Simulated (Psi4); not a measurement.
**r2SCAN/def2-TZVPP (core potential) run of RbI (SMILES [Rb][I])**

What is the vertical singlet–triplet gap of RbI at r2SCAN/def2-TZVPP (core potential)? Input form: a Python script.

The results are computed with Psi4 1.11.

**1. The structure to begin with**

RbI has 2 atoms, charge 0, and is taken as a singlet. SMILES: `[Rb][I]`. Geometry: the measured bond length.

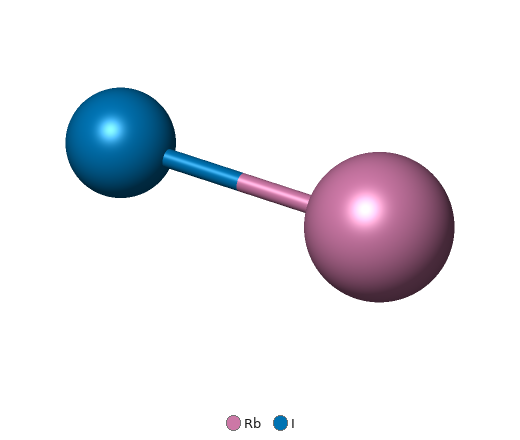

The structure, seen from a chosen angle (rubidium pink, iodine blue).

**2. Energy and gradient at r2SCAN/def2-TZVPP (core potential)**

job.py

```python
import psi4

psi4.set_memory(1600000000)
psi4.set_num_threads(1)
psi4.set_output_file('psi4.out', False)

m = psi4.geometry("""
0 1
Rb     0.00000000     0.00000000     0.00000000
I      0.00000000     0.00000000     6.00343124
units bohr
symmetry c1
""")

options = {'basis': 'def2-TZVPP', 'puream': True, 'e_convergence': 1e-09, 'd_convergence': 1e-08, 'scf_type': 'pk', 'dft_radial_points': 99, 'dft_spherical_points': 590}
psi4.set_options(options)

e, wfn = psi4.gradient('r2scan', return_wfn=True)
psi4.oeprop(wfn, 'DIPOLE', 'QUADRUPOLE', 'MULLIKEN_CHARGES', title='R2SCAN')
print('gradient / Eh bohr^-1')
print(e.np.round(6))
print(f'energy = {wfn.energy():.10f} Eh')
```

On the command line:

```bash
$ python job.py
```

psi4.out:

```text
[...]
    !!!  WARNING: ECP capability is in beta. Please check occupations closely.  !!!
[...]
  Running in c1 symmetry.
[...]
  Nuclear repulsion =   37.478567006957171
[...]
  Multiplicity = 1
[...]
  Nalpha       = 17
  Nbeta        = 17
[...]
    Number of basis functions: 90
[...]
   @RKS iter   1:  -321.65029829805815   -2.50320e+00   1.01956e-02 DIIS/ADIIS
[...]
   @RKS iter  11:  -322.01832969555602   -1.40403e-11   3.31792e-09 DIIS
[...]
    Orbital Energies [Eh]
    ---------------------
    Doubly Occupied:
       1A     -6.674188     2A     -4.687696     3A     -4.687154
       4A     -4.687154     5A     -1.740103     6A     -1.739727
       7A     -1.739727     8A     -1.739098     9A     -1.739093
      10A     -1.251501    11A     -0.631891    12A     -0.631891
      13A     -0.630042    14A     -0.543519    15A     -0.176971
      16A     -0.168040    17A     -0.168040
[...]
  @RKS Final Energy:  -322.01832969555602
   => Energetics <=
    Nuclear Repulsion Energy =             37.4785670069571708
    One-Electron Energy =                -635.2405911924153088
    Two-Electron Energy =                 301.9224415290514116
    DFT Exchange-Correlation Energy =     -26.1787470391492789
    Empirical Dispersion Energy =           0.0000000000000000
    VV10 Nonlocal Energy =                  0.0000000000000000
    Total Energy =                       -322.0183296955560195
[...]
  -Total Gradient:
     Atom            X                  Y                   Z
    ------   -----------------  -----------------  -----------------
       1       -0.000000001017    -0.000000000693     0.005260200080
       2        0.000000001078     0.000000000734    -0.005103612075
[...]
 Multipole Moments:
 ------------------------------------------------------------------------------------
     Multipole            Electronic (a.u.)      Nuclear  (a.u.)        Total (a.u.)
 ------------------------------------------------------------------------------------
 L = 1.  Multiply by 2.5417464519 to convert [e a0] to [Debye]
 Dipole X            :         -0.0000002            0.0000000           -0.0000002
 Dipole Y            :         -0.0000001            0.0000000           -0.0000001
 Dipole Z            :        -32.3802542           27.7943336           -4.5859206
 Magnitude           :                                                    4.5859206
 L = 2.  Multiply by 1.3450342976 to convert [e a0^2] to [Debye ang]
 Quadrupole XX       :        -32.8940825            0.0000000          -32.8940825
 Quadrupole XY       :          0.0000000            0.0000000            0.0000000
[...]
  Mulliken Charges: (a.u.)
   Center  Symbol    Alpha    Beta     Spin     Total
       1    RB     4.11740  4.11740  0.00000  0.76521
       2     I    12.88260 12.88260  0.00000 -0.76521
   Total alpha = 17.00000, Total beta = 17.00000, Total charge = -0.00000
```

The script printed:

```text
gradient / Eh bohr^-1
[[-0.       -0.        0.00526 ]
 [ 0.        0.       -0.005104]]
energy = -322.0183296956 Eh
```

Wall time 11 s (1 thread of Intel Xeon 6975P-C (Granite Rapids), shared host); peak memory 0.88 GiB.

**3. The triplet**

irb.xyz

```xyz
2
IRb
Rb     0.000000     0.000000     0.000000
I      0.000000     0.000000     3.176879
```

irb.py

```python
import psi4

psi4.set_memory('1600 MB')
psi4.set_num_threads(1)
psi4.core.set_output_file('output.dat', False)

with open('irb.xyz') as f:
    atoms = ''.join(f.readlines()[2:])
molecule = psi4.geometry('0 3\n' + atoms + 'symmetry c1\nno_reorient\nno_com')

psi4.set_options({
    'basis': 'def2-TZVPP',
    'reference': 'uks',
    'puream': True,
    'e_convergence': 1e-09,
    'd_convergence': 1e-08,
    'scf_type': 'pk',
    'dft_radial_points': 99,
    'dft_spherical_points': 590,
    'maxiter': 100,
})

e_tot, wfn = psi4.gradient('r2scan', return_wfn=True)
psi4.oeprop(wfn, 'MULLIKEN_CHARGES', 'MAYER_INDICES', 'LOWDIN_CHARGES')
print('gradient / Eh bohr^-1')
print(e_tot.np.round(6))
print(f'energy = {wfn.energy():.10f} Eh')
```

On the command line:

```bash
$ python irb.py
```

output.dat:

```text
[...]
    !!!  WARNING: ECP capability is in beta. Please check occupations closely.  !!!
[...]
  Running in c1 symmetry.
[...]
  Nuclear repulsion =   37.478566983744109
[...]
  Multiplicity = 3
[...]
  Nalpha       = 18
  Nbeta        = 16
[...]
    Number of basis functions: 90
[...]
   @UKS iter   1:  -321.67551395810210   -2.52843e+00   8.23102e-03 ADIIS/DIIS
[...]
   @UKS iter  31:  -321.87605376719051   -7.95808e-13   6.96413e-09 DIIS
[...]
   @S^2 Observed:                2.004665561E+00
[...]
    Orbital Energies [Eh]
    ---------------------
    Alpha Occupied:
       1A     -6.840546     2A     -4.866751     3A     -4.847041
       4A     -4.846917     5A     -1.917625     6A     -1.912215
       7A     -1.911882     8A     -1.895532     9A     -1.895422
      10A     -1.226969    11A     -0.716203    12A     -0.606630
      13A     -0.606291    14A     -0.605768    15A     -0.347704
      16A     -0.304074    17A     -0.300190    18A     -0.082301
    Alpha Virtual:
      19A     -0.033934    20A     -0.030671    21A     -0.023959
      22A      0.000296    23A      0.000528    24A      0.008235
      25A      0.010077    26A      0.012249    27A      0.019616
[...]
  @UKS Final Energy:  -321.87605376719051
   => Energetics <=
    Nuclear Repulsion Energy =             37.4785669837441091
    One-Electron Energy =                -631.3873250030671898
    Two-Electron Energy =                 298.0851696311456180
    DFT Exchange-Correlation Energy =     -26.0524653790130714
    Empirical Dispersion Energy =           0.0000000000000000
    VV10 Nonlocal Energy =                  0.0000000000000000
    Total Energy =                       -321.8760537671905126
[...]
 Multipole Moments:
 ------------------------------------------------------------------------------------
     Multipole            Electronic (a.u.)      Nuclear  (a.u.)        Total (a.u.)
 ------------------------------------------------------------------------------------
 L = 1.  Multiply by 2.5417464519 to convert [e a0] to [Debye]
 Dipole X            :         -0.0000006            0.0000000           -0.0000006
 Dipole Y            :         -0.0000000            0.0000000           -0.0000000
 Dipole Z            :       -149.1420147          150.0857811            0.9437664
 Magnitude           :                                                    0.9437664
[...]
  -Total Gradient:
     Atom            X                  Y                   Z
    ------   -----------------  -----------------  -----------------
       1        0.000000001147    -0.000000000019     0.026208031160
       2       -0.000000001069     0.000000000021    -0.026193209084
[...]
  Mulliken Charges: (a.u.)
   Center  Symbol    Alpha    Beta     Spin     Total
       1    RB     5.01988  4.01435  1.00553 -0.03422
       2     I    12.98012 11.98565  0.99447  0.03422
   Total alpha = 18.00000, Total beta = 16.00000, Total charge =  0.00000
  Lowdin Charges: (a.u.)
   Center  Symbol    Alpha    Beta     Spin     Total
       1    RB     5.17010  4.16761  1.00249 -0.33771
       2     I    12.82990 11.83239  0.99751  0.33771
  Total alpha = 18.00000, Total beta = 16.00000, Total charge = -0.00000
[...]
```

On the terminal:

```text
gradient / Eh bohr^-1
[[ 0.       -0.        0.026208]
 [-0.        0.       -0.026193]]
energy = -321.8760537672 Eh
```

It took 26 s on 1 thread of Intel Xeon 6975P-C (Granite Rapids), shared host; peak memory 0.88 GiB.

**4. What came out**

At r2SCAN/def2-TZVPP (core potential):

| quantity | value |
| --- | --- |
| singlet: total energy | -322.01833 Eh |
| singlet: dipole moment | 11.66 D |
| singlet: HOMO energy | -4.57 eV |
| singlet: LUMO energy | -1.29 eV |
| singlet: HOMO–LUMO gap | 3.28 eV |
| singlet: largest force on an atom | 0.270 eV/Å |
| triplet: total energy | -321.87605 Eh |
| triplet: dipole moment | 2.40 D |
| triplet: HOMO energy (highest over α and β) | -2.24 eV |
| triplet: ⟨S²⟩ | 2.005 |
| triplet: largest force on an atom | 1.348 eV/Å |
| vertical energy of the triplet above the singlet | 3.872 eV |

At this shape the triplet lies 3.87 eV (89 kcal/mol) above the singlet. The largest force (singlet) is 0.27 eV/Å: the shape isn't a stationary point for this species at this level.
